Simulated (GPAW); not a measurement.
# Core-hole calculation of the B K edge in YCo3B2 (P6/mmm)

Aim: the near-edge shape at the B K edge of YCo3B2 (P6/mmm), and what the core hole does to it.

Program: GPAW 26.7.0. Level of theory: X-ray absorption from dipole matrix elements to empty bands, plane-wave PAW LDA. Results are calculated unless marked as measured.

### Step 1. The starting structure

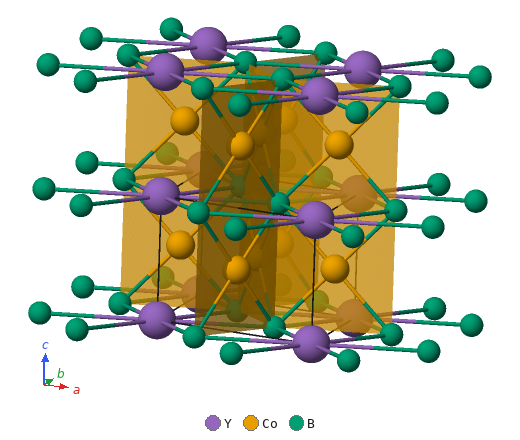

Start, viewed slightly off an axis; yttrium purple, cobalt orange, boron teal. 1×1×2 cells are drawn. Some periodic images of atoms are drawn too.

Coordinates:

```cif
data_structure
_symmetry_space_group_name_H-M 'P6/mmm'
_symmetry_Int_Tables_number 191
_cell_length_a 5.0330
_cell_length_b 5.0330
_cell_length_c 3.0380
_cell_angle_alpha 90.000
_cell_angle_beta 90.000
_cell_angle_gamma 120.000
_cell_volume 66.65
loop_
_atom_site_label
_atom_site_type_symbol
_atom_site_symmetry_multiplicity
_atom_site_Wyckoff_symbol
_atom_site_fract_x
_atom_site_fract_y
_atom_site_fract_z
_atom_site_occupancy
Y1 Y 1 a 0.00000 0.00000 0.00000 1
Co1 Co 3 g 0.00000 0.50000 0.50000 1
B1 B 2 c 0.66667 0.33333 0.00000 1
```

### Step 2. The field without a hole

The ground state comes first: it tells whether the system has a gap, which decides how the excited electron is treated.

The input, scf.py:

```python
import numpy as np
from ase import Atoms
from ase.parallel import parprint, paropen
from gpaw import GPAW, PW, FermiDirac, Mixer, MixerDif, setup_paths
from gpaw.test import gen
setup_paths.insert(0, '.')
gen('B', name='nch1s', xcname='LDA', corehole=(1, 0, 0), write_xml=True)
from gpaw.mpi import world
world.barrier()

atoms = Atoms('YCo3B2',
    cell=[[5.033, 0, 0],
     [-2.5165, 4.35870586, 0],
     [0, 0, 3.038]],
    scaled_positions=[[0, 0, 0],
     [0, 0.5, 0.5],
     [0.5, 0.5, 0.5],
     [0.5, 0, 0.5],
     [0.66666667, 0.33333333, 0],
     [0.33333333, 0.66666667, 0]],
    magmoms=[0.0, 3.0, 3.0, 3.0, 0.0, 0.0],
    pbc=True)
atoms.calc = calc = GPAW(legacy_gpaw=True, mode=PW(430, force_complex_dtype=True), xc='LDA', setups={4: 'nch1s'},
    kpts={'size': (6, 6, 8), 'gamma': True}, occupations=FermiDirac(0.05),
    charge=0, mixer=MixerDif(0.05, 8, 50), maxiter=150,
    convergence={'density': 0.0001, 'eigenstates': 1e-6}, txt='scf.txt')
energy = atoms.get_potential_energy() + calc.get_reference_energy()
ef = calc.get_fermi_level()
out = dict(energy=energy, fermi=ef, forces=atoms.get_forces().tolist(), magmoms=atoms.get_magnetic_moments().tolist())
parprint(f'all-electron energy {energy:.4f} eV, Fermi level {ef:.4f} eV')
ev = np.array([[calc.get_eigenvalues(k, s) for k in range(len(calc.get_ibz_k_points()))] for s in range(calc.get_number_of_spins())])
out['homo'], out['lumo'], out['counts'] = ev[ev < ef].max(), ev[ev > ef].min(), sorted(set((ev < ef).sum((0, 2)).tolist()))
out['filled'] = (ev[:, 0] < ef).sum(1).tolist()
import json
with paropen('out.json', 'w') as f:
    json.dump(out, f)
```

The run is started by

```
$ OMP_NUM_THREADS=1 mpirun -n 4 gpaw python scf.py
```

Numbers of over 12 decimals in the logs are rounded to 6 here.

The program printed:

```text
Input parameters:
  convergence: {density: 0.0001,
                eigenstates: 1e-06}
  kpts: {gamma: True,
         size: (6, 6, 8)}
  maxiter: 150
  mixer: {backend: pulay,
          beta: 0.05,
          method: difference,
          nmaxold: 8,
          weight: 50}
  mode: {ecut: 430.0,
         force_complex_dtype: True,
         name: pw}
  occupations: {fixmagmom: False,
                name: fermi-dirac,
                width: 0.05}
  setups: {4: nch1s}

Initialize ...

[... PAW data sets ...]

Reference energy: -206827.915106  # eV

Spin-polarized calculation.
Initial magnetic moment: 9.000000

[... convergence settings ...]
Symmetries present (total): 4
  [... symmetry matrices ...]

288 k-points: 6 x 6 x 8 Monkhorst-Pack grid + [1/12,1/12,1/16]
65 k-points in the irreducible part of the Brillouin zone
       k-points in crystal coordinates                weights
   0:     0.00000000    0.00000000    0.00000000          1/288
   1:     0.00000000    0.00000000    0.12500000          2/288
   2:     0.00000000    0.00000000    0.25000000          2/288
   3:     0.00000000    0.00000000    0.37500000          2/288
   4:     0.00000000    0.00000000    0.50000000          1/288
   5:     0.00000000    0.16666667    0.00000000          2/288
   6:     0.00000000    0.16666667    0.12500000          4/288
   7:     0.00000000    0.16666667    0.25000000          4/288
   8:     0.00000000    0.16666667    0.37500000          4/288
   9:     0.00000000    0.16666667    0.50000000          2/288
          ...
  64:     0.50000000    0.50000000    0.50000000          2/288

Wave functions: Plane wave expansion
  Cutoff energy: 430.000 eV
  Number of coefficients (min, max): 1336, 1378
  Pulay-stress correction: 0.000000 eV/Ang^3 (de/decut=0.000000)
  Using FFTW library
  Wavefunction extrapolation:
    Improved wavefunction reuse through dual PAW basis

Occupation numbers: Fermi-Dirac:
  width: 0.0500  # eV

Eigensolver
   Davidson(niter=2)

Densities:
  Coarse grid: 25*25*15 grid
  Fine grid: 50*50*30 grid
  Total Charge: 0.000000

Density mixing:
  Method: difference
  Backend: pulay
  Linear mixing parameter: 0.05
  old densities: 8
  Width of damping distribution: 1.1
  Damping of long wavelength oscillations: 50

[... Hamiltonian set-up ...]
Number of atoms: 6
Number of atomic orbitals: 48
Number of bands in calculation: 36
Number of valence electrons: 44
Bands to converge: occupied

... initialized

Initializing position-dependent things.

Density initialized from atomic densities
Creating initial wave functions:
  36 bands from LCAO basis set

        Co    Co
                Co
            B    B
          Y

Atomic positions and initial magnetic moments

Positions:
   0 Y      0.000000    0.000000    0.000000    ( 0.0000,  0.0000,  0.0000)
   1 Co    -1.258250    2.179353    1.519000    ( 0.0000,  0.0000,  3.0000)
   2 Co     1.258250    2.179353    1.519000    ( 0.0000,  0.0000,  3.0000)
   3 Co     2.516500    0.000000    1.519000    ( 0.0000,  0.0000,  3.0000)
   4 B      2.516500    1.452902    0.000000    ( 0.0000,  0.0000,  0.0000)
   5 B     -0.000000    2.905804    0.000000    ( 0.0000,  0.0000,  0.0000)

Unit cell:
           periodic     x           y           z      points  spacing
  1. axis:    yes    5.033000    0.000000    0.000000    25     0.1743
  2. axis:    yes   -2.516500    4.358706    0.000000    25     0.1743
  3. axis:    yes    0.000000    0.000000    3.038000    15     0.2025

  Lengths:   5.033000   5.033000   3.038000
  Angles:   90.000000  90.000000 120.000000

Effective grid spacing dv^(1/3) = 0.1923

iter:   1   -49.171380                   +9.0220
iter:   2   -50.757526   -0.65  -1.32    +5.2855
iter:   3   -51.461406   -1.40  -1.36    +0.8752
iter:   4   -51.064887   -1.58  -1.45    +1.1526
iter:   5   -51.107486   -2.38  -1.66    +0.8770
iter:   6   -51.121498   -2.26  -1.70    +0.4635
iter:   7   -51.166525   -2.21  -1.84    +0.0029
iter:   8   -51.160361   -2.61  -2.12    +0.0073
iter:   9   -51.180844c  -3.17  -2.18    +0.0078
iter:  10   -51.134945   -2.95  -2.05    +0.0060
iter:  11   -51.134767   -3.58  -2.74    +0.0039
iter:  12   -51.134363c  -4.87  -3.25    +0.0010
iter:  13   -51.134236c  -4.88  -3.27    +0.0002
iter:  14   -51.134210c  -5.76  -3.96    -0.0001
iter:  15   -51.134210c  -6.53c -4.00    -0.0001
iter:  16   -51.134205c  -6.91c -4.02c   -0.0001

Converged after 16 iterations.

Dipole moment: (0.000000, -0.000000, -0.000000) |e|*Ang

Total magnetic moment: (0.000000, 0.000000, -0.000077)
Local magnetic moments:
   0 Y  ( 0.000000,  0.000000,  0.000007)
   1 Co ( 0.000000,  0.000000, -0.000035)
   2 Co ( 0.000000,  0.000000, -0.000035)
   3 Co ( 0.000000,  0.000000, -0.000035)
   4 B  ( 0.000000,  0.000000,  0.000001)
   5 B  ( 0.000000,  0.000000,  0.000001)

Energy contributions relative to reference atoms: (reference = -206827.915106)

Kinetic:        +27.830000
Potential:      -22.945160
External:        +0.000000
XC:             -56.478440
Entropy (-ST):   -0.027477
Local:           +0.473133
SIC:             +0.000000
--------------------------
Free energy:    -51.147943
Extrapolated:   -51.134205

Spin contamination: 0.000028 electrons
Showing only first 2 kpts
                      Up                     Down
 Kpt  Band  Eigenvalues  Occupancy  Eigenvalues  Occupancy
  0    20      9.54337    0.99989      9.54337    0.99989
  0    21      9.72326    0.99608      9.72322    0.99609
  0    22     10.52369    0.00003     10.52366    0.00003
  0    23     11.32049    0.00000     11.32049    0.00000

  1    20      9.98541    0.57330      9.98541    0.57332
  1    21      9.98547    0.57301      9.98547    0.57303
  1    22     10.52381    0.00003     10.52378    0.00003
  1    23     10.74004    0.00000     10.74003    0.00000

Fermi level: 10.00018

No gap
No difference between direct/indirect transitions

Forces in eV/Ang:
  0 Y     0.00000   -0.00000    0.00000
  1 Co    0.00000    0.00000    0.00000
  2 Co   -0.00000    0.00000    0.00000
  3 Co    0.00000   -0.00000    0.00000
  4 B     0.00000    0.00004    0.00000
  5 B     0.00000   -0.00004    0.00000
Scalar-relativistic atomic LDA calculation for B (Boron, Z=5)
Core hole in 1s state (1s occupation: 2.0)
300 radial gridpoints.
|------------------------------------------------|
|------------------------------------------------|
[... the atom generator's iteration count ...]

Energy contributions:
-------------------------
Kinetic:      +24.180604
XC:            -3.523894
Potential:    -45.007336
-------------------------
Total:        -24.350626

state      eigenvalue         ekin         rmax
-----------------------------------------------
1s^2.0 :    -6.565858    10.670813        0.212
2s^2.0 :    -0.344821     1.048488        1.518
2p^1.0 :    -0.136481     0.742001        1.561
-----------------------------------------------
(units: Bohr and Hartree)

Generating PAW setup
Kinetic energy of the core from tauc = 21.348427
Cutoffs:
rc(s)=1.200
rc(p)=1.200
rc(d)=1.200
rc(vbar)=1.080
rc(comp)=1.200
rc(nct)=1.200

Kinetic energy of the core states: 21.341627
Charge: 0.0
Core electrons: 2.0
Valence electrons: 3.0
Pseudo-core charge: 0.117059
Shape function alpha=6.944
Pseudo-electron charge 3.110279
state    eigenvalue         norm
--------------------------------
2s(2) :    -0.344821     1.005361
*s    :     0.655179
2p(1) :    -0.136481     0.982498
*p    :     0.863519
*d    :     0.000000
--------------------------------

Diagonalizing with gridspacing h=0.050

state   all-electron     PAW
-------------------------------
2s:      -0.344821    -0.345234
2p:      -0.136481    -0.136840
*d:                    0.041809
*f:                    0.072211
-------------------------------
all-electron energy -206879.0493 eV, Fermi level 10.0002 eV
```

It took 33 s on 4 MPI ranks of Intel Xeon Platinum 8488C (Sapphire Rapids), shared host; peak memory 0.28 GiB; 2.2 min of CPU time.

The mesh shows no gap, so the system is treated as a metal and the core electron is put at the Fermi level (neutral cell).

### Step 3. Spectrum without a core hole, B atom 5

Without a hole the spectrum is the empty density of states of the right symmetry on the absorber, weighted by matrix elements. It needs only the small cell and serves as the baseline. The data set with a hole of occupation 0 only carries the core orbital.

The absorber has 6 Co at 2.10 Å (distorted trigonal prismatic, site symmetry -6m2).

The input, xas.py:

```python
import numpy as np
from ase import Atoms
from ase.parallel import parprint, paropen
from gpaw import GPAW, PW, FermiDirac, Mixer, MixerDif, setup_paths
from gpaw.test import gen
setup_paths.insert(0, '.')
gen('B', name='nch1s', xcname='LDA', corehole=(1, 0, 0), write_xml=True)
from gpaw.mpi import world
world.barrier()

atoms = Atoms('YCo3B2',
    cell=[[5.033, 0, 0],
     [-2.5165, 4.35870586, 0],
     [0, 0, 3.038]],
    scaled_positions=[[0, 0, 0],
     [0, 0.5, 0.5],
     [0.5, 0.5, 0.5],
     [0.5, 0, 0.5],
     [0.66666667, 0.33333333, 0],
     [0.33333333, 0.66666667, 0]],
    magmoms=[0.0, 3.0, 3.0, 3.0, 0.0, 0.0],
    pbc=True)
atoms.calc = calc = GPAW(legacy_gpaw=True, mode=PW(430, force_complex_dtype=True), xc='LDA', setups={4: 'nch1s'},
    kpts={'size': (8, 8, 11), 'gamma': True}, occupations=FermiDirac(0.1),
    charge=0, mixer=MixerDif(0.05, 8, 50), maxiter=150,
    convergence={'density': 0.0001, 'eigenstates': 1e-6}, txt='scf.txt')
energy = atoms.get_potential_energy() + calc.get_reference_energy()
ef = calc.get_fermi_level()
out = dict(energy=energy, fermi=ef, forces=atoms.get_forces().tolist(), magmoms=atoms.get_magnetic_moments().tolist())
parprint(f'all-electron energy {energy:.4f} eV, Fermi level {ef:.4f} eV')
ev = np.array([[calc.get_eigenvalues(k, s) for k in range(len(calc.get_ibz_k_points()))] for s in range(calc.get_number_of_spins())])
out['homo'], out['lumo'], out['counts'] = ev[ev < ef].max(), ev[ev > ef].min(), sorted(set((ev < ef).sum((0, 2)).tolist()))
out['filled'] = (ev[:, 0] < ef).sum(1).tolist()

from ase.units import Ha
from gpaw.xas import dipole_matrix_elements
nb = int(calc.get_number_of_electrons() / 2) + 63
top, nb = nb, nb + 8 + nb // 12
nscf = calc.fixed_density(kpts={'size': (6, 6, 9), 'gamma': True}, nbands=nb,
    convergence={'bands': top, 'eigenstates': 5e-3}, maxiter=60, txt='nscf.txt')
cell = atoms.cell.array
ops = [cell.T @ U.T @ np.linalg.inv(cell.T) for U in nscf.wfs.kd.symmetry.op_scc]
E = np.arange(-25, 34, 0.1)
fwhm = np.interp(E, [4, 25], [0.9, 3.5])
Y, X, zero, highest = 0, 0, 1e9, 1e9
for spin in range(nscf.get_number_of_spins()):
    wfs = nscf.wfs
    mine = wfs.bd.get_slice()  # this rank's bands
    A = dipole_matrix_elements(wfs.setups[4])
    eps = np.zeros((wfs.kd.nibzkpts, nb))
    d = np.zeros((3, A.shape[1], wfs.kd.nibzkpts, nb), complex)
    for kpt in wfs.kpt_u:
        if kpt.s == spin and 4 in kpt.P_ani:
            eps[kpt.k, mine] = kpt.eps_n * Ha
            d[:, :, kpt.k, mine] = (kpt.weight * wfs.nspins / 2) ** 0.5 * np.inner(A, kpt.P_ani[4])
    world.sum(eps)
    world.sum(d)
    T = np.einsum('amkn,bmkn->abkn', d, d.conj()).real
    T = sum(np.einsum('ai,ijkn,bj->abkn', R, T, R) for R in ops) / len(ops)
    empty = eps > ef
    zero, highest = min(zero, eps[empty].min()), min(highest, eps[:, top - 1].min())
    lines = [(eps, T, empty)] if spin == 0 else lines + [(eps, T, empty)]
for eps, T, empty in lines:
    f = np.einsum('aakn->akn', T).reshape(3, -1)
    x = eps.ravel() - zero
    w = np.interp(x, E, fwhm) / 2.35482
    g = np.exp(-0.5 * ((E[:, None] - x) / w) ** 2) / (w * (2 * np.pi) ** 0.5)
    Y = Y + (f * empty.ravel()) @ g.T
    X = X + (f * ~empty.ravel()) @ g.T
out.update(E=E.round(2).tolist(), xas=Y.tolist(), xes=X.tolist(), zero=zero, valid=highest - zero, nk=len(eps), nb=nb)
for i in range(0, len(E), 10):
    parprint(f'{E[i]:7.2f}', *(f'{v:10.3e}' for v in Y[:, i]))
import json
with paropen('out.json', 'w') as f:
    json.dump(out, f)
```

The run is started by

```
$ OMP_NUM_THREADS=1 mpirun -n 4 gpaw python xas.py
```

The program printed:

```text
Input parameters:
  convergence: {density: 0.0001,
                eigenstates: 1e-06}
  kpts: {gamma: True,
         size: (8, 8, 11)}
  maxiter: 150
  mixer: {backend: pulay,
          beta: 0.05,
          method: difference,
          nmaxold: 8,
          weight: 50}
  mode: {ecut: 430.0,
         force_complex_dtype: True,
         name: pw}
  occupations: {fixmagmom: False,
                name: fermi-dirac,
[...]
2s:      -0.344821    -0.345234
2p:      -0.136481    -0.136840
*d:                    0.041809
*f:                    0.072211
-------------------------------
all-electron energy -206879.0413 eV, Fermi level 10.0070 eV
 -25.00 5.469e-251 5.469e-251 2.161e-251
 -24.00 3.055e-241 3.055e-241 1.213e-241
 -23.00 1.089e-231 1.089e-231 4.343e-232
 -22.00 2.476e-222 2.476e-222 9.923e-223
[...]
32.00  4.925e-04  4.925e-04  4.676e-04
  33.00  4.487e-04  4.487e-04  4.795e-04
[key lines of the parts left out:]
Converged after 16 iterations.
Dipole moment: (-0.000000, 0.000000, -0.000000) |e|*Ang
Free energy:    -51.186220
Fermi level: 10.00703
```

It took 1.7 min on 4 MPI ranks; peak memory 0.52 GiB.

The B K spectrum, B atom 5, no core hole (energy from the lowest empty level; intensity scaled to a mean of 1 over the first 20 eV; polarised curves are means over the symmetry-equivalent atoms):

```csv
E (eV),isotropic,ε ⊥ c,ε ∥ c
-2.0,0.00,0.00,0.00
-0.5,0.05,0.05,0.05
1.0,0.75,0.74,0.77
2.5,0.70,0.52,1.06
4.0,1.14,1.39,0.64
5.5,1.55,1.49,1.67
7.0,1.94,2.41,0.99
8.5,0.68,0.93,0.19
10.0,0.44,0.50,0.30
11.5,0.71,0.56,1.00
13.0,0.96,0.61,1.68
14.5,0.95,0.72,1.40
16.0,1.28,1.18,1.49
17.5,1.17,1.11,1.30
19.0,0.86,0.85,0.88
20.5,0.94,1.03,0.76
22.0,0.89,0.98,0.71
23.5,0.75,0.77,0.72
25.0,0.65,0.69,0.56
26.5,0.58,0.65,0.44
28.0,0.58,0.65,0.44
29.5,0.58,0.64,0.47
31.0,0.49,0.52,0.43
```

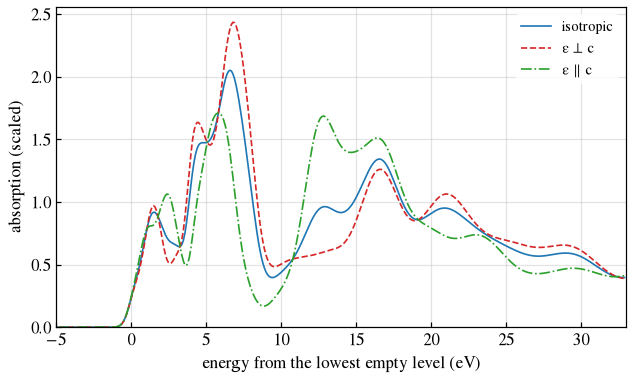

The B K edge, B atom 5, no core hole: main maxima at 6.6, 12.9 and 16.6 eV.

Main maxima below 24 eV (height): 1.5 eV (0.92), 6.6 eV (2.05), 12.9 eV (0.96), 16.6 eV (1.34) and 20.9 eV (0.95). A K edge sees empty p states on the absorber.

The same matrix elements for filled bands give the B K emission of B atom 5 (ground-state approximation; energy from the lowest empty level, largest value 1):

| E (eV) | emission |
| --- | --- |
| -24.0 | 0.00 |
| -22.5 | 0.00 |
| -21.0 | 0.00 |
| -19.5 | 0.00 |
| -18.0 | 0.00 |
| -16.5 | 0.00 |
| -15.0 | 0.00 |
| -13.5 | 0.00 |
| -12.0 | 0.00 |
| -10.5 | 0.00 |
| -9.0 | 0.02 |
| -7.5 | 0.05 |
| -6.0 | 0.11 |
| -4.5 | 0.66 |
| -3.0 | 1.00 |
| -1.5 | 0.21 |
| 0.0 | 0.13 |
| 1.5 | 0.00 |
| 3.0 | 0.00 |

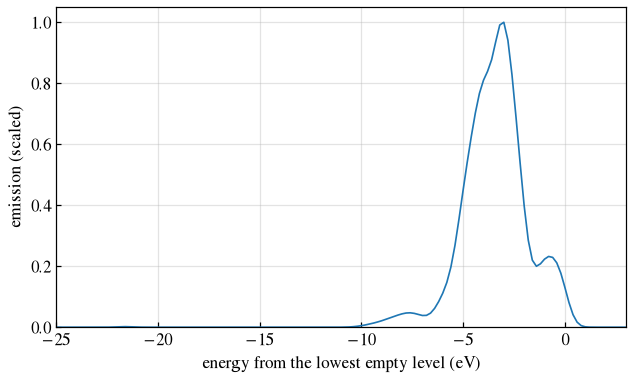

X-ray emission from the filled bands.

Emission maxima: -3.0 eV (1.00).

### Step 4. Supercell without a hole, the energy reference

The photon energy needs a difference of total energies, so the cell and mesh of the coming hole run are first run without a hole.

Edit scf.py of step 2 so:

```diff
@@ -10,16 +10,28 @@
 
-atoms = Atoms('YCo3B2',
-    cell=[[5.033, 0, 0],
-     [-2.5165, 4.35870586, 0],
-     [0, 0, 3.038]],
+atoms = Atoms('Y3Co9B6',
+    cell=[[2.5165, 4.35870586, -3.038],
+     [2.5165, -4.35870586, -3.038],
+     [-5.033, 0, -3.038]],
     scaled_positions=[[0, 0, 0],
-     [0, 0.5, 0.5],
-     [0.5, 0.5, 0.5],
-     [0.5, 0, 0.5],
+     [0.33333333, 0.33333333, 0.33333333],
+     [0.66666667, 0.66666667, 0.66666667],
+     [0, 0.5, 0],
+     [0.33333333, 0.83333333, 0.33333333],
+     [0.66666667, 0.16666667, 0.66666667],
+     [0.16666667, 0.66666667, 0.66666667],
+     [0.5, 0, 0],
+     [0.83333333, 0.33333333, 0.33333333],
+     [0, 0, 0.5],
+     [0.33333333, 0.33333333, 0.83333333],
+     [0.66666667, 0.66666667, 0.16666667],
+     [0.33333333, 0, 0.66666667],
      [0.66666667, 0.33333333, 0],
-     [0.33333333, 0.66666667, 0]],
-    magmoms=[0.0, 3.0, 3.0, 3.0, 0.0, 0.0],
+     [0, 0.66666667, 0.33333333],
+     [0.33333333, 0.66666667, 0],
+     [0.66666667, 0, 0.33333333],
+     [0, 0.33333333, 0.66666667]],
+    magmoms=[0.0, 0.0, 0.0, 3.0, 3.0, 3.0, 3.0, 3.0, 3.0, 3.0, 3.0, 3.0, 0.0, 0.0, 0.0, 0.0, 0.0, 0.0],
     pbc=True)
-atoms.calc = calc = GPAW(legacy_gpaw=True, mode=PW(430, force_complex_dtype=True), xc='LDA', setups={4: 'nch1s'},
-    kpts={'size': (6, 6, 8), 'gamma': True}, occupations=FermiDirac(0.05),
+atoms.calc = calc = GPAW(legacy_gpaw=True, mode=PW(430, force_complex_dtype=True), xc='LDA', setups={12: 'nch1s'},
+    kpts={'size': (4, 4, 4), 'gamma': True}, occupations=FermiDirac(0.1),
     charge=0, mixer=MixerDif(0.05, 8, 50), maxiter=150,
```

The run is started by

```
$ OMP_NUM_THREADS=1 mpirun -n 4 gpaw python scf.py
```

The program printed:

```text
Input parameters:
  convergence: {density: 0.0001,
                eigenstates: 1e-06}
  kpts: {gamma: True,
         size: (4, 4, 4)}
  maxiter: 150
  mixer: {backend: pulay,
          beta: 0.05,
          method: difference,
          nmaxold: 8,
          weight: 50}
  mode: {ecut: 430.0,
         force_complex_dtype: True,
         name: pw}
  occupations: {fixmagmom: False,
                name: fermi-dirac,
[...]
2s(2) :    -0.344821     1.005361
*s    :     0.655179
2p(1) :    -0.136481     0.982498
*p    :     0.863519
*d    :     0.000000
--------------------------------

Diagonalizing with gridspacing h=0.050

state   all-electron     PAW
-------------------------------
2s:      -0.344821    -0.345234
2p:      -0.136481    -0.136840
*d:                    0.041809
*f:                    0.072211
-------------------------------
all-electron energy -620637.1156 eV, Fermi level 10.0242 eV
[key lines of the parts left out:]
Converged after 18 iterations.
Dipole moment: (0.000000, 0.000000, 0.000000) |e|*Ang
Free energy:   -153.548391
Fermi level: 10.02421
```

The job ended after 3.5 min (4 MPI ranks; peak memory 0.58 GiB; 14 min of CPU time).

Reference energy: -620637.116 eV with the cores included.

(Continued in part 2 of 2.)

[Banner, clock and machine lines of the logs are left out without a mark of their own.]

[Logs are printed without paths, hosts, clocks, repeated set-up lines and the standing remarks that a program may print on its own settings, such as how far it seeks lower states.]

[Hosts, paths, dates, database ids (printed as entryN), source tags and the programs' standing remarks are cut or masked in the printed files.]

[Lists of maxima count a maximum above −3 eV only where it reaches 4 % of the highest in the window and stands out from its surroundings by 2 % of it (1.5 % where it reaches 55 %); shoulders and weaker maxima are passed over, and of the rest the first, up to two pre-edge ones and the few strongest are named.]
